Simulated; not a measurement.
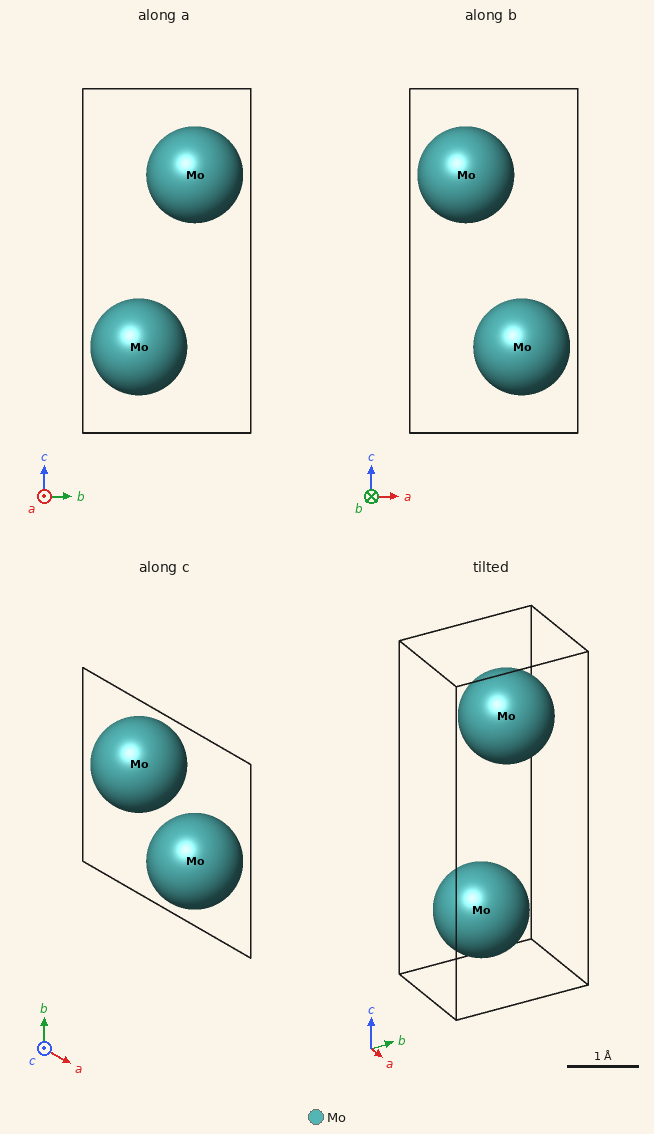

Drawn in the spheres-only manner and seen along the a axis, along the b axis, along the c axis and slightly off an axis. The parallelepiped is the conventional unit cell.

Lattice parameters: a = 2.756 Å, b = 2.756 Å, c = 4.900 Å, α = 90.00°, β = 90.00°, γ = 120.00°.

Express the structure as a table of Wyckoff sites.

Answer. Space group P6_3/mmc (No. 194).
```
atom  site       x       y       z
  Mo    2d  0.3333  0.6667  0.7500
```

Origin of the cell: a structure type filled with this element by a generator (whether the element takes this form wasn't checked). Earlier steps of the study may have refined or changed the cell and positions. A calculation with the program used it as input.

Timing: the PBE single point behind this (2 atoms in its input) needed 79 s of wall time on one thread of Intel Xeon at 2.5 GHz (Skylake/Cascade Lake), with a peak memory of 0.72 GiB. The host was shared with other jobs. The program was a development build.
